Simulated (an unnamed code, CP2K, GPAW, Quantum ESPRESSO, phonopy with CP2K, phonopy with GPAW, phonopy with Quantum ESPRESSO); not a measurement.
# Al3W (Pm-3m): modes at Γ in several programs

Is this structure of Al3W (Pm-3m) stable at the zone centre, and do the programs agree?

Method: DFT PBE, scalar-relativistic, plane waves, PAW (first level), in the unnamed code.

The structure was built from a prototype and need not be the compound's stable phase.

### Step 1. Starting point

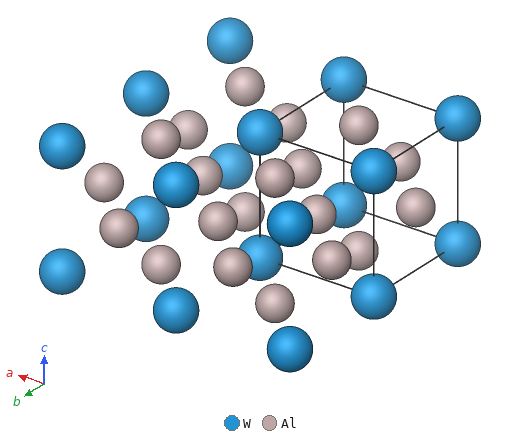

Start, viewed from a free direction; tungsten blue, aluminium light grey. 2×2×1 cells are drawn. Some periodic images of atoms are drawn too.

Structure file:

```cif
data_structure
_symmetry_space_group_name_H-M 'Pm-3m'
_symmetry_Int_Tables_number 221
_cell_length_a 3.9725
_cell_length_b 3.9725
_cell_length_c 3.9725
_cell_angle_alpha 90.000
_cell_angle_beta 90.000
_cell_angle_gamma 90.000
_cell_volume 62.69
loop_
_atom_site_label
_atom_site_type_symbol
_atom_site_symmetry_multiplicity
_atom_site_Wyckoff_symbol
_atom_site_fract_x
_atom_site_fract_y
_atom_site_fract_z
_atom_site_occupancy
W1 W 1 a 0.00000 0.00000 0.00000 1
Al1 Al 3 c 0.00000 0.50000 0.50000 1
```

### Step 2. A probe with smearing

A cheap run with smearing and empty bands tells whether the crystal has a gap, which sets the smearing width and the k meshes later on.

Input file input.yaml:

```yaml
crystal:
  lattice:
    - [3.97247773, 0.0, 0.0]
    - [0.0, 3.97247773, 0.0]
    - [0.0, 0.0, 3.97247773]
  atoms:
    - { symbol: W, position: [0.0, 0.0, 0.0] }
    - { symbol: Al, position: [0.0, 0.5, 0.5] }
    - { symbol: Al, position: [0.5, 0.0, 0.5] }
    - { symbol: Al, position: [0.5, 0.5, 0.0] }
kpoints:
  mp_grid: { grid: [4, 4, 4] }
hamiltonian:
  xc: pbe
scf:
  occupations: { method: gaussian, width: 0.1 }
output:
  forces: true
  stress: true
  eigenvalues: true
```

The run is started by

```bash
dft run input.yaml --threads 2 --pin off --max-ram 5120MiB --backend cpu --events-out ev --progress --plain --runs-dir out
```

Numbers of over 12 decimals in the logs are rounded to 6 here.

The log of the run:

```text
Engine: dft, aarch64-unknown-linux-gnu
Pseudopotentials: kind: paw
Pseudopotential: W, paw, valence charge 14, recommended cutoff 420 eV (normal), W.paw
Pseudopotential: Al, paw, valence charge 3, recommended cutoff 420 eV (normal), Al.paw
Functional definition: PBE
  parameter kappa = 0.804
  parameter beta = 0.066725
  exchange = pbe_x(kappa = kappa, mu = beta*pi^2/3)
  correlation = pbe_c(beta = beta)
Crystal: 4 atoms, lattice volume = 62.688 Å³
Basis set: ecut = 420 eV, 1237 PW (Γ), exchange–correlation on 54×54×54 points (8 copies of the dense FFT grid, shifted against one another)
Bands: 16, of which v1, the nominal top of the filled ones, is band 12 counted from 1 (11 counted from 0)
Symmetry: 48 space group operations
Space group: Pm-3m (ITA 221), of the structure as read, at distance tolerance 4.0e-5 Å
k-points: 10 of 64
Non-local potential: W, projectors of the file, l = 0: 3, l = 1: 2, l = 2: 2, l = 3: 1
[...]
E_closure    = -0.000000  (closes the sum)
  Σ components = -11997.122747   (vs F -11997.122747, Δ=0.00e0)
--- Forces (eV/Å), atoms counted from 1 ---
  atom   1  W      0.00000000     0.00000000     0.00000000
  atom   2  Al     0.00000000     0.00000000     0.00000000
  atom   3  Al    -0.00000000     0.00000000     0.00000000
  atom   4  Al    -0.00000000    -0.00000000    -0.00000000
  max |Σ_I F_I| component: 6.08e-31 eV/Å
--- Stress (GPa, compression-positive) ---
       -3.256642       0.000000       0.000000
        0.000000      -3.256642       0.000000
        0.000000       0.000000      -3.256642
  P = ⅓ Tr σ = -3.2566 GPa (-32.566 kbar)
--- Band table (eV; the first three rows and the last of 10) ---
  k-point 0: bands = [... 8 lower, 9.9318, 9.9318, 11.2247, 11.2247, 11.2247, 12.1205, 17.0436, 17.0436]
  k-point 1: bands = [... 8 lower, 9.3305, 10.2986, 11.3614, 12.0100, 12.0100, 13.9646, 14.5457, 17.0378]
  k-point 2: bands = [... 8 lower, 8.9447, 11.5101, 12.1822, 12.8191, 12.8191, 13.1007, 13.2178, 15.6674]
  k-point 9: bands = [... 8 lower, 8.6295, 8.6295, 8.6295, 10.6476, 12.6486, 12.6486, 15.3803, 15.3803]
[key lines of the parts left out:]
SCF converged after 6 iterations
Free energy (F): -11997.122747 eV
Fermi energy:    12.134608 eV
```

The job ended after 0.6 s (2 threads of Arm Neoverse V1, shared host; peak memory 0.28 GiB; 1 s of CPU time).

Numbers from this step:

- pressure: -3.257 GPa
- volume per atom: 15.67 Å³
- gap on the k-mesh: 0 eV

No gap opens on this mesh, so smearing is kept; the start stands at -3.3 GPa.

### Step 3. Relaxation

Harmonic phonons need atoms free of forces, and the cell at zero pressure is wanted, so the reference level first brings cell and atoms to rest.

input.yaml, the sections that differ from step 2:

```yaml
kpoints:
  mp_grid: { grid: [10, 10, 10] }
output:
  forces: true
  stress: true
  eigenvalues: true
  write_density: true
  write_potential: true
  elf: true
  volumetric_format: npy
relax:
  adjacent_minimum: "off"
  f_tol: 0.005
  max_steps: 80
  cell: { stress_tol: 0.05 }
# crystal, hamiltonian, scf: as in step 2
```

The log of the run:

```text
[...]
Crystal: 4 atoms, lattice volume = 62.688 Å³
Basis set: ecut = 420 eV, 1237 PW (Γ), exchange–correlation on 54×54×54 points (8 copies of the dense FFT grid, shifted against one another)
Bands: 16, of which v1, the nominal top of the filled ones, is band 12 counted from 1 (11 counted from 0)
Symmetry: 48 space group operations
[...]
k-points: 56 of 1000
[...]
SCF iter   1: F=—  HF=-11997.067088 eV  |F-HF|=—  |Δ(HF+E_count)|=         —  Δρ=6.27e-3  dr2=2.14e-2  ethr=1.77e-3  ⟨swp⟩=5.8  Hψ=5186  notcnv=0
[...]
SCF iter   6: F=-11997.064067 eV  HF=-11997.064067 eV  |F-HF|=8.31e-9  |Δ(HF+E_count)|=   1.15e-7  Δρ=3.85e-6  dr2=1.16e-8  ethr=4.35e-10  ⟨swp⟩=8.9  Hψ=5934  notcnv=0
SCF 1 converged in 6 iterations: F = -11997.064067 eV  dr2 = 1.16e-8
[...]
relax step   1: F+E_penalty+E_count = -11997.06406662 eV  Δ(F+E_penalty+E_count) = +0.000e0 eV  max|allowed force component| = 1.226e-30 eV/Å  Δτ_max = 0.0000 Å  P = -3.133 GPa  Ω = 62.688 Å³  (6 SCF iters, dr2 threshold 1.00e-7 eV, accepted)
[...]
relax step   2: F+E_penalty+E_count = -11997.07170412 eV  Δ(F+E_penalty+E_count) = -7.638e-3 eV  max|allowed force component| = 6.739e-31 eV/Å  Δτ_max = 0.0000 Å  P = +2.481 GPa  Ω = 60.212 Å³  energy of the carried Pulay correction = +1.103e-3 eV  (5 SCF iters, dr2 threshold 4.00e-7 eV, accepted)
[...]
relax step   4: F+E_penalty+E_count = -11997.07910917 eV  Δ(F+E_penalty+E_count) = -2.682e-5 eV  max|allowed force component| = 1.182e-30 eV/Å  Δτ_max = 0.0000 Å  P = -0.002 GPa  Ω = 61.245 Å³  energy of the carried Pulay correction = +6.378e-4 eV  (3 SCF iters, dr2 threshold 1.90e-8 eV, accepted)
[...]
relax step   5: F+E_penalty+E_count = -11997.07852157 eV  Δ(F+E_penalty+E_count) = +5.876e-4 eV  max|allowed force component| = 1.592e-30 eV/Å  Δτ_max = 0.0000 Å  P = -0.018 GPa  Ω = 61.245 Å³  stress off target by 1.76e-2 GPa  SCF on the basis re-selected at this cell (its energy is not comparable with the rows above)  (5 SCF iters)
basis re-selected at this cell: Δ(F+E_penalty+E_count) = +5.876e-4 eV, ΔP = -0.015 GPa vs the last step (what re-selecting the basis moved, of the pressure what is left beyond the Pulay correction that the steps carried, after the strain that the cell walked since its last selection, with what the two solves' SCF thresholds leave and, on support functions, any second-order correction that the steps lacked; it is no m [...]
SCF converged after 5 iterations
Free energy (F): -11997.078522 eV
[...]
Internal energy: -11997.064112 eV  (E = F + TS)
E sigma→0 (E₀):  -11997.071317 eV
Entropy (-TS):   -0.014410 eV (-3.602 meV/atom)
Fermi energy:    12.477819 eV
[...]
--- Stress (GPa, compression-positive) ---
       -0.017611      -0.000000      -0.000000
       -0.000000      -0.017611       0.000000
       -0.000000       0.000000      -0.017611
  P = ⅓ Tr σ = -0.0176 GPa (-0.176 kbar)
--- Band table (eV; the first three rows and the last of 56) ---
  k-point 0: bands = [... 8 lower, 10.2379, 10.2379, 11.5390, 11.5390, 11.5390, 12.4564, 17.6138, 17.6138]
  k-point 1: bands = [... 8 lower, 10.0771, 10.1310, 11.5654, 11.7239, 11.7239, 13.0290, 16.5976, 17.7630]
  k-point 2: bands = [... 8 lower, 9.7637, 10.3338, 11.6366, 12.1220, 12.1220, 13.9885, 15.4991, 17.8144]
  k-point 55: bands = [... 8 lower, 8.9146, 8.9146, 8.9146, 11.0005, 13.0259, 13.0259, 15.8566, 15.8566]
--- Relaxed structure (4 steps of the walk, 4 accepted, 1 SCFs on fresh bases) ---
  F+E_penalty+E_count = -11997.07852157 eV   max|allowed force component| = 1.592e-30 eV/Å   (the final SCF, on the basis selected at the relaxed cell)
  cell:  # Å, volume = 61.2448 Å³
    - [3.941755, 0, 0]
    - [0, 3.941755, 0]
    - [0, 0, 3.941755]
  atoms:
    - { symbol: W, position: [0, 0, 0] }
    - { symbol: Al, position: [0, 0.5, 0.5] }
    - { symbol: Al, position: [0.5, 0, 0.5] }
    - { symbol: Al, position: [0.5, 0.5, 0] }
```

The job ended after 11 s (2 threads; peak memory 0.36 GiB; 21 s of CPU time).

Step by step:

| step | energy less that of the first step (eV) | largest force component (eV/Å) | pressure (GPa) | volume (Å³) |
| --- | --- | --- | --- | --- |
| 1 | 0.0000 | 0.0000 | -3.13 | 62.69 |
| 2 | -0.0076 | 0.0000 | 2.48 | 60.21 |
| 3 | -0.0150 | 0.0000 | -0.09 | 61.28 |
| 4 | -0.0150 | 0.0000 | 0.00 | 61.24 |
| 5* | -0.0145 | 0.0000 | -0.02 | 61.24 |

Relaxation steps marked * repeat the geometry before them on a plane-wave basis chosen anew for their cell, so energy and pressure can jump there.

The run keeps the 48 symmetry operations that it works with, so distortions that break them were not tested.

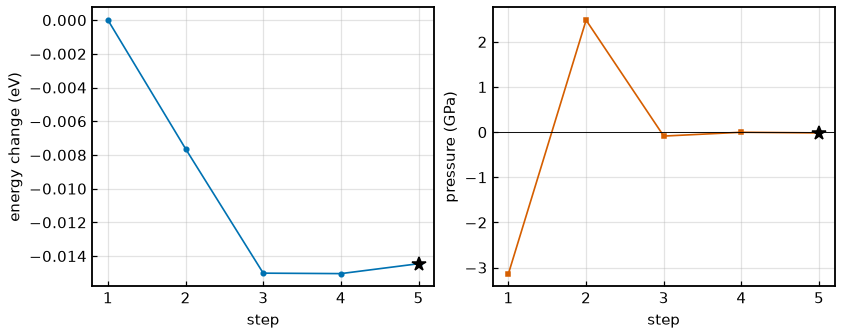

Energy and pressure along the relaxation. Stars mark steps on a basis chosen anew.

```
conventional cell, symmetrised  before  after  change
                         a (Å)   3.972  3.942  -0.8 %
                         b (Å)   3.972  3.942  -0.8 %
                         c (Å)   3.972  3.942  -0.8 %
              volume (Å³/atom)   15.67  15.31  -2.3 %
```

Numbers from this step:

| Property | Result |
| --- | --- |
| pressure | -0.01761 GPa |
| volume per atom | 15.31 Å³ |

### Step 4. Tight relaxation

Linear response wants forces and stress near zero, so the relaxation is tightened. Mesh or smearing change with it, which can move the cell a little.

input.yaml, the sections that differ from step 3:

```yaml
crystal:
  lattice:
    - [3.9417553046, 0.0, 0.0]
    - [0.0, 3.9417553046, 0.0]
    - [0.0, 0.0, 3.9417553046]
  atoms:
    - { symbol: W, position: [0.0, 0.0, 0.0] }
    - { symbol: Al, position: [0.0, 0.5, 0.5] }
    - { symbol: Al, position: [0.5, 0.0, 0.5] }
    - { symbol: Al, position: [0.5, 0.5, 0.0] }
scf:
  occupations: { method: methfessel_paxton, width: 0.15 }
relax:
  adjacent_minimum: "off"
  f_tol: 0.001
  max_steps: 60
  cell: { stress_tol: 0.01 }
# kpoints, hamiltonian, output: as in step 3
```

The log of the run:

```text
[...]
Crystal: 4 atoms, lattice volume = 61.245 Å³
Basis set: ecut = 420 eV, 1213 PW (Γ), exchange–correlation on 54×54×54 points (8 copies of the dense FFT grid, shifted against one another)
Bands: 16, of which v1, the nominal top of the filled ones, is band 12 counted from 1 (11 counted from 0)
Symmetry: 48 space group operations
[...]
k-points: 56 of 1000
[...]
SCF iter   1: F=—  HF=-11997.073766 eV  |F-HF|=—  |Δ(HF+E_count)|=         —  Δρ=6.23e-3  dr2=1.95e-2  ethr=1.77e-3  ⟨swp⟩=5.7  Hψ=5192  notcnv=0
[...]
SCF iter   6: F=-11997.070895 eV  HF=-11997.070895 eV  |F-HF|=1.43e-8  |Δ(HF+E_count)|=   9.89e-8  S|Δr|=    0.00e0  Δρ=4.24e-6  dr2=1.74e-8  ethr=4.35e-10  ⟨swp⟩=8.8  Hψ=6012  notcnv=0
SCF 1 converged in 6 iterations: F = -11997.070895 eV  dr2 = 1.74e-8
[...]
relax step   1: F+E_penalty+E_count = -11997.07089475 eV  Δ(F+E_penalty+E_count) = +0.000e0 eV  max|allowed force component| = 5.526e-31 eV/Å  Δτ_max = 0.0000 Å  P = -0.029 GPa  Ω = 61.245 Å³  (6 SCF iters, dr2 threshold 1.00e-7 eV, accepted)
[...]
relax step   2: F+E_penalty+E_count = -11997.07090451 eV  Δ(F+E_penalty+E_count) = -9.760e-6 eV  max|allowed force component| = 5.138e-30 eV/Å  Δτ_max = 0.0000 Å  P = +0.018 GPa  Ω = 61.224 Å³  energy of the carried Pulay correction = +9.068e-6 eV  (4 SCF iters, dr2 threshold 2.10e-9 eV, accepted)
[...]
relax step   4: F+E_penalty+E_count = -11997.07088473 eV  Δ(F+E_penalty+E_count) = +1.674e-5 eV  max|allowed force component| = 2.455e-31 eV/Å  Δτ_max = 0.0000 Å  P = -0.000 GPa  Ω = 61.232 Å³  stress off target by 1.53e-4 GPa  SCF on the basis re-selected at this cell (its energy is not comparable with the rows above)  (7 SCF iters)
[...]
SCF converged after 7 iterations
Stability not checked: this state was not tested for a lower state beside it, because cold or Methfessel-Paxton smearing, or corrected tetrahedra, fill the levels in a way that the test cannot read (fill_not_monotonic; see scf.lower_state_search)
Free energy (F): -11997.070885 eV
[...]
Internal energy: -11997.072481 eV  (E = F + TS)
E sigma→0 (E₀):  -11997.071284 eV
Entropy (-TS):   0.001596 eV (0.399 meV/atom)
Fermi energy:    12.484010 eV
[...]
--- Stress (GPa, compression-positive) ---
       -0.000153       0.000000       0.000000
        0.000000      -0.000153       0.000000
        0.000000       0.000000      -0.000153
  P = ⅓ Tr σ = -0.0002 GPa (-0.002 kbar)
--- Band table (eV; the first three rows and the last of 56) ---
  k-point 0: bands = [... 8 lower, 10.2404, 10.2404, 11.5423, 11.5423, 11.5423, 12.4583, 17.6188, 17.6188]
  k-point 1: bands = [... 8 lower, 10.0797, 10.1335, 11.5688, 11.7272, 11.7272, 13.0311, 16.6020, 17.7679]
  k-point 2: bands = [... 8 lower, 9.7663, 10.3364, 11.6400, 12.1252, 12.1252, 13.9910, 15.5032, 17.8182]
  k-point 55: bands = [... 8 lower, 8.9175, 8.9175, 8.9175, 11.0043, 13.0298, 13.0298, 15.8608, 15.8608]
--- Relaxed structure (3 steps of the walk, 3 accepted, 1 SCFs on fresh bases) ---
[...]
cell:  # Å, volume = 61.2322 Å³
    - [3.941487, 0, 0.0]
    - [0, 3.941487, 0.0]
    - [0.0, 0.0, 3.941487]
  atoms:
    - { symbol: W, position: [0, 0, 0] }
    - { symbol: Al, position: [0, 0.5, 0.5] }
    - { symbol: Al, position: [0.5, 0, 0.5] }
    - { symbol: Al, position: [0.5, 0.5, 0] }
```

It took 8.4 s on 2 threads; peak memory 0.36 GiB.

Little changed from the start: no atom moved by 0.005 Å and no cell edge by 0.1 %.

Numbers from this step:

| Property | Result |
| --- | --- |
| pressure | -1.53e-4 GPa |

The pressure is down to 1.5e-4 GPa, small enough for phonons.

### Step 5. Linear response in the unnamed code

Linear response needs no supercell and no finite shift, so it serves as the reference.

Input file input.yaml:

```yaml
crystal:
  lattice:
    - [3.9414865918, 0.0, 0.0]
    - [0.0, 3.9414865918, 0.0]
    - [0.0, 0.0, 3.9414865918]
  atoms:
    - { symbol: W, position: [0.0, 0.0, 0.0] }
    - { symbol: Al, position: [0.0, 0.5, 0.5] }
    - { symbol: Al, position: [0.5, 0.0, 0.5] }
    - { symbol: Al, position: [0.5, 0.5, 0.0] }
kpoints:
  mp_grid: { grid: [10, 10, 10] }
hamiltonian:
  xc: pbe
scf:
  occupations: { method: fermi_dirac, width: 0.1 }
output:
  eigenvalues: true
phonons:
  method: dfpt
```

The log of the run:

```text
zone centre: on kpoints.mp_grid the ground state, and the responses unless they are solved on pairs of k-points, stand on 216 of the mesh's 1000 k-points, reduced under 8 symmetry operations, with k and −k counted as one. Each operation leaves every solved displacement unchanged or reverses it
[...]
Crystal: 4 atoms, lattice volume = 61.232 Å³
Basis set: ecut = 420 eV, 1213 PW (Γ), exchange–correlation on 54×54×54 points (8 copies of the dense FFT grid, shifted against one another)
Bands: 16, of which v1, the nominal top of the filled ones, is band 12 counted from 1 (11 counted from 0)
Symmetry: 48 space group operations
k-points: 216 of 1000 (irreducible under 8 space group operations)
[...]
SCF iter   1: F=—  HF=-11997.123135 eV  |F-HF|=—  |Δ(HF+E_count)|=         —  Δρ=6.06e-3  dr2=1.96e-2  ethr=1.77e-3  ⟨swp⟩=6.0  Hψ=20342  notcnv=0
[...]
SCF iter   8: F=-11997.120415 eV  HF=-11997.120415 eV  |F-HF|=9.09e-12  |Δ(HF+E_count)|=  3.09e-11  Δρ=5.19e-8  dr2=1.80e-12  ethr=1.00e-12  ⟨swp⟩=5.6  Hψ=14300  notcnv=0
SCF 1 converged in 8 iterations: F = -11997.120415 eV  dr2 = 1.80e-12
[...]
DFPT response loops at Γ: preconditioner auto → Kerker (q_TF=auto, 2.317 Å⁻¹) (partly filled bands, converged f_vac=0.000); β = 1.00, the filter's whole step (`scf.mixing.beta` (0.50) is not read by the response loops under this deck's `scf.mixing.preconditioner`; to damp them name `kerker` or `kerker_dos`, under which they read `scf.mixing.beta`, and type it under 1.00, their step now; both keys bind the ground state too); Broyden in place of MSR1
SCF converged after 8 iterations
Free energy (F): -11997.120415 eV
[...]
Internal energy: -11997.020743 eV  (E = F + TS)
E sigma→0 (E₀):  -11997.070579 eV
Entropy (-TS):   -0.099672 eV (-24.918 meV/atom)
Fermi energy:    12.462973 eV
[...]
--- Band table (eV; the first three rows and the last of 216) ---
  k-point 0: bands = [... 8 lower, 10.2411, 10.2411, 11.5422, 11.5422, 11.5422, 12.4615, 17.6203, 17.6203]
  k-point 1: bands = [... 8 lower, 10.0803, 10.1342, 11.5686, 11.7272, 11.7272, 13.0339, 16.6023, 17.7694]
  k-point 2: bands = [... 8 lower, 9.7667, 10.3369, 11.6399, 12.1253, 12.1253, 13.9935, 15.5034, 17.8189]
  k-point 215: bands = [... 8 lower, 8.9164, 8.9164, 8.9164, 11.0028, 13.0300, 13.0300, 15.8627, 15.8627]
--- Phonons (Γ-DFPT): 3 representative perturbations + reference, on 216 of 1000 k-points (Σ response iterations 9) ---
  k mesh reduced under 8 symmetry operations, with k and −k counted as one. Each operation leaves every solved displacement unchanged or reverses it
  ASR residual: 5.134e-4 → 0.000e0 eV/Å²; symmetrization residual: 2.547e-6 eV/Å²
  ASR residual per site (eV/Å²): 5.13e-4 8.94e-5 8.94e-5 8.94e-5
  Γ frequencies (cm⁻¹): 0.00 0.00 0.00 181.34 181.34 181.34 267.23 267.23 267.23 340.08 340.08 340.08
  non-analytic LO–TO correction: not included (Born effective charges unavailable; polar crystals: no LO–TO splitting at Γ)
```

It took 45 s on 2 threads; peak memory 0.9 GiB; 89 s of CPU time.

Worked out from the results:

```yaml
sum_rule_residual_before_enforcement: 5.13e-4 eV/Å²
highest_optical_zone_centre_mode_no_lo_to_term: 340.1 cm⁻¹
lowest_optical_zone_centre_mode: 181.3 cm⁻¹
```

No LO-TO term; unit eigenvectors of the mass-weighted matrix. Modes at Γ, with each element's share of the kinetic energy:

```
mode  frequency (cm⁻¹)  symmetry  W %  Al %
   1               0.0       T1u   69    31
   2               0.0       T1u   69    31
   3               0.0       T1u   69    31
   4             181.3       T1u   29    71
   5             181.3       T1u   29    71
   6             181.3       T1u   29    71
   7             267.2       T2u    0   100
   8             267.2       T2u    0   100
   9             267.2       T2u    0   100
  10             340.1       T1u    2    98
  11             340.1       T1u    2    98
  12             340.1       T1u    2    98
```

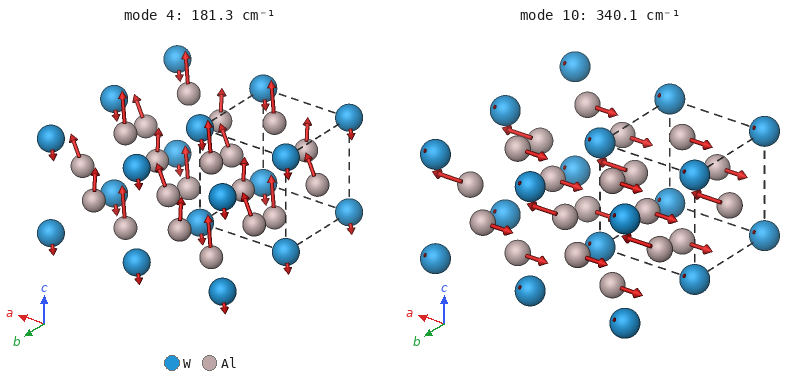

Displacement patterns of modes 4 and 10 at Γ; arrows are exaggerated. 2×2×1 cells are drawn. Some periodic images of atoms are drawn too.

The lowest optical mode at Γ lies at 181 cm⁻¹.

(Continued in part 2 of 3.)

[Host names and launcher messages were left out of these logs when they were recorded.]

[Logs are printed without paths, hosts, clocks, repeated set-up lines and the standing remarks that a program may print on its own settings, such as how far it seeks lower states.]

[Hosts, paths, dates, database ids (printed as entryN), source tags and the programs' standing remarks are cut or masked in the printed files.]

[This study's Quantum ESPRESSO runs used version 7.5.]
